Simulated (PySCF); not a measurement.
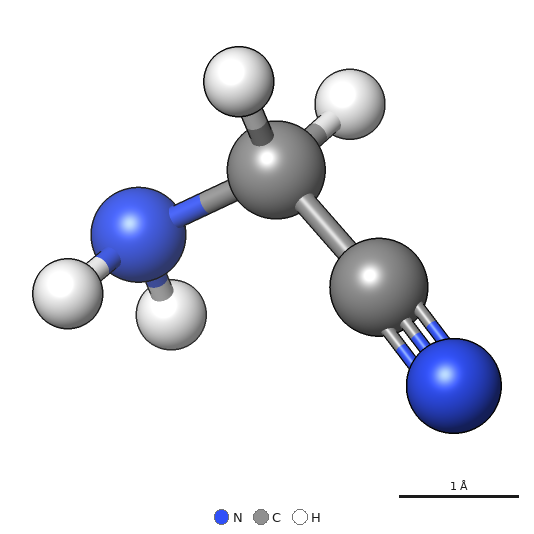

Rendered structure (ball-and-stick style). Multiple sticks mark multiple bonds (one Kekulé form).

The geometry was computed by an optimisation with PBE0-D3(BJ)/def2-SVP. No frequency run is at hand to confirm it as a minimum.

Identify the structure.

Formula C₂H₄N₂. As SMILES it reads `N#CCN`. It has no ring. Among its groups: primary amine, nitrile. This geometry has Cs symmetry. Coordination: 1 C linear; 1 C tetrahedral; 1 N trigonal pyramidal.

The parts below concern this one geometry. Atoms keep their numbers from picture to picture.

Geometry

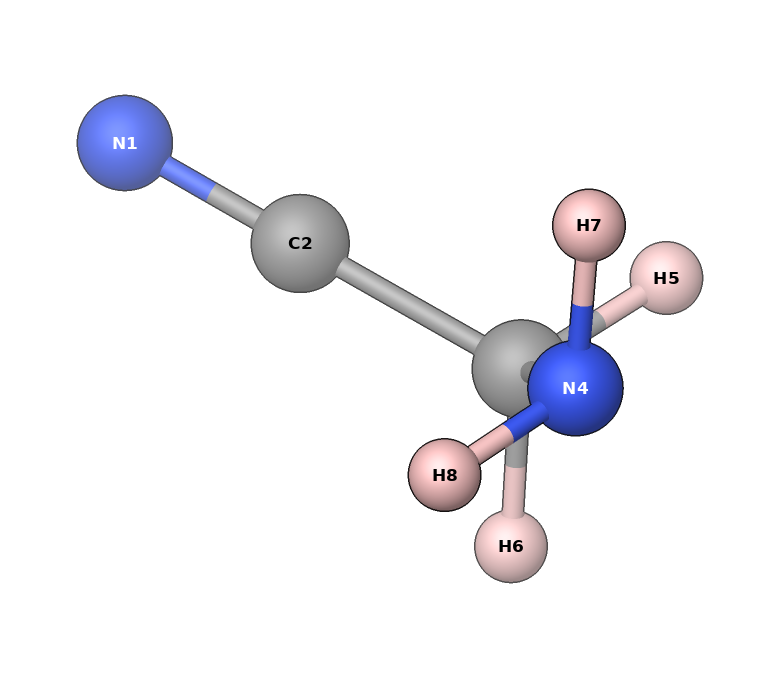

C3 lies behind N4. The molecule seen a little off the N4–C3 bond, N4 in front. Depth is shown by fading: the farther an atom, the more it takes the colour of the background. No frequency run is at hand to confirm it as a minimum.

What is the torsion angle H7–N4–C3–C2? The sign is positive where the front bond must turn clockwise to cover the back bond.

Answer. −59°, synclinal (gauche).

Electronic properties

No frequency run is at hand to confirm it as a minimum. Properties computed with CAM-B3LYP/def2-SVPD, gas phase (PySCF 2.14.0). Excitations: vertical, linear response.

Predict the main results.

- dipole moment: 2.69 D
- HOMO energy (Kohn–Sham orbital): −9.53 eV
- LUMO energy (Kohn–Sham orbital): 0.83 eV
- HOMO–LUMO gap: 10.36 eV
- mean static polarisability: 37.4 bohr³
- lowest vertical singlet excitation: 6.74 eV
- its oscillator strength: 0.035

NMR shielding

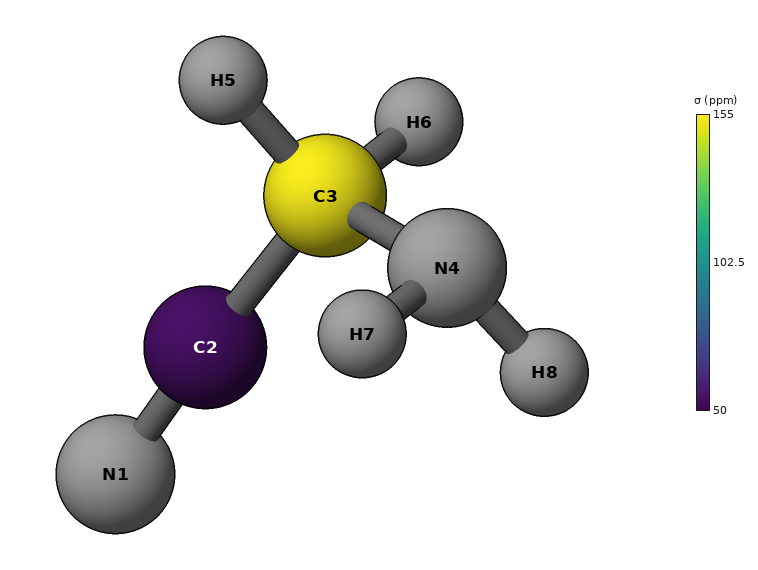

Atoms are coloured by their isotropic NMR shieldings (C only, the others grey). No frequency run is at hand to confirm it as a minimum. Properties computed with GIAO PBE0/pcSseg-1 NMR shielding, non-relativistic, IEF-PCM dichloromethane (PySCF 2.14.0).

List the isotropic NMR shieldings of the C atoms.

```tsv
atom	σ (ppm)
C2	54.8
C3	152.6
```

Quadrupole coupling

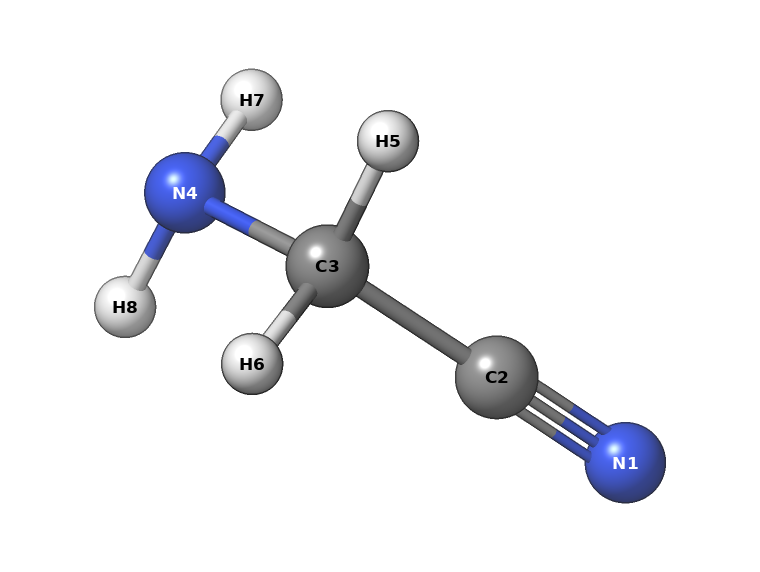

No frequency run is at hand to confirm it as a minimum. Electric field gradients from the ground-state density, PBE0/pcSseg-1 in dichloromethane (IEF-PCM) (PySCF 2.14.0), non-relativistic apart from any core potentials.

Give the largest field-gradient component, the quadrupole coupling constant and the asymmetry for 14N at N1 (Q = 20.44 mb), 14N at N4 (Q = 20.44 mb), 2H at H5 (Q = 2.86 mb), 2H at H7 (Q = 2.86 mb).

```
atom  V_zz (a.u.)  e²qQ/h (MHz)     η
  N1       −0.878         −4.22  0.09
  N4       −1.122         −5.39  0.31
  H5        0.275         0.185  0.04
  H7        0.381         0.256  0.18
```

Wall time of the runs with 8 atoms in the input: PBE0/pcSseg-1 NMR shielding, 8.3 s; TDDFT CAM-B3LYP/def2-SVPD, 13 s; PBE0-D3(BJ)/def2-SVP geometry optimisation, 16 s. They ran on one thread of Arm Neoverse N1. This isn't a like-for-like benchmark. The hosts were shared with other jobs, which can slow a run.
